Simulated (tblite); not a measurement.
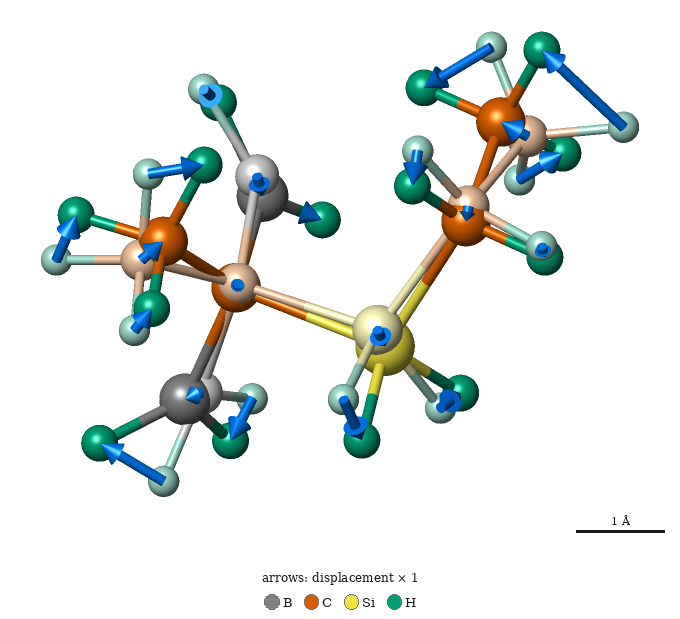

This is a relaxation of C$_{4}$H$_{14}$B$_{2}$Si. The starting structure is drawn faded, the final one solid; blue arrows show the displacements, at their true length. The two geometries are superimposed by the best rigid fit.

A ball-and-stick model, seen from a free direction.

Computed with tblite 0.8.0, GFN2-xTB geometry optimisation, gas phase. 

Which element moves most?

Answer. Hydrogen: up to 1.36 Å, against 0.37 Å for carbon.

What happened in the run?

Answer. The energy falls by 25.8 kcal/mol in 160 geometry steps. The largest move after the best rigid fit is that of an H atom, 1.36 Å. By element the largest moves are H 1.36 Å, C 0.37 Å, Si 0.32 Å, B 0.31 Å. Some distances before and after: C–Si 1.852 → 1.940 Å, B–C 1.608 → 1.551 Å, C–Si 1.853 → 1.908 Å, C–H 1.128 → 1.090 Å. Bond angles that change, for instance: C–B–H 114.4° → 121.1°, B–C–C 108.8° → 114.5°, H–B–H 113.1° → 118.9°. Among other motions, groups turn about C–C by about 50°, C–Si by about 25°. Cost: 4.3 s on 1 thread of Intel(R) Xeon(R) Processor @ 2.50GHz, with other jobs on the host.
